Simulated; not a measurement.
**C₂H₆O₂Si: single-point calculation**

The run: single-point calculation of C₂H₆O₂Si, multiplicity 2. Method and program: UKS B2PLYP/ANO-RCC-VTZP.

The geometry comes from this level: PBE0-D4/def2-TZVP.

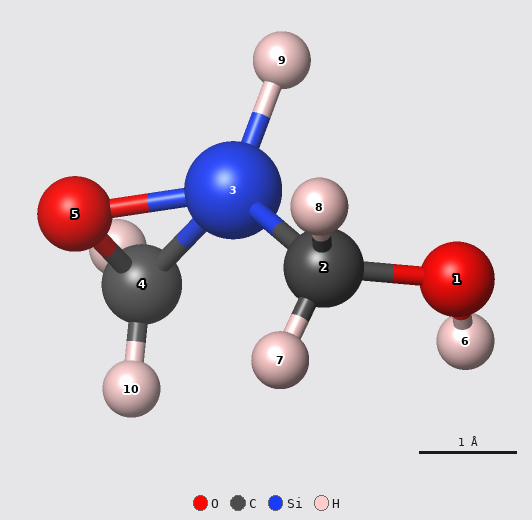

The structure (ball-and-stick view, seen at a tilt; atoms are numbered from 1 in the order of the input).

Input file:
```yaml
crystal:
  periodic: [false, false, false]
  atoms:
    - {symbol: O, position_ang: [-2.090180, 0.841013, 0.254368]}
    - {symbol: C, position_ang: [-0.708488, 1.164254, 0.383387]}
    - {symbol: Si, position_ang: [0.311467, -0.400384, 0.584419]}
    - {symbol: C, position_ang: [1.192007, -1.149981, -0.804530]}
    - {symbol: O, position_ang: [1.927681, -0.356098, 0.199021]}
    - {symbol: H, position_ang: [-2.220173, 0.384928, -0.581045]}
    - {symbol: H, position_ang: [-0.339473, 1.764893, -0.457505]}
    - {symbol: H, position_ang: [-0.623388, 1.790292, 1.275666]}
    - {symbol: H, position_ang: [-0.077951, -1.201798, 1.766179]}
    - {symbol: H, position_ang: [1.210862, -0.695518, -1.793770]}
    - {symbol: H, position_ang: [1.483034, -2.198501, -0.805594]}
basis:
  gaussian: {orbitals: ANO-RCC-VTZP, point_charges: [{charge: -1.00, position_ang: [6.191, -0.654, 0.457]}]}
magnetization: {spin_polarized: true, initial_magnetization: 1}
hamiltonian: {xc: {name: B2PLYP}}
```

Hardware: 4 threads of Arm Neoverse V1, 23 GiB of memory available, shared host.

Command:
```bash
dft run in.yaml --threads 4 --pin off --events-out ev --progress --plain --max-ram 10444MiB
```

The program's output:
```
Error: a molecule whose nuclei and cores have a total charge of 48 cannot have a net charge of 0 together with 1 unpaired electrons
```

What the run reported:

```json
{"quantity": "outcome", "value": "refused by the program"}
```

Diagnosis:

A setting was made wrong on purpose: the charge and multiplicity don't fit the number of electrons. The program refused the input: “a molecule whose nuclei and cores have a total charge of 48 cannot have a net charge of 0 together with 1 unpaired electrons”

The run behind this (11 atoms in its input) lasted 0.05 s of wall time on 4 threads of Arm Neoverse V1. The machine was shared, so the time is rough. The program was a development build.
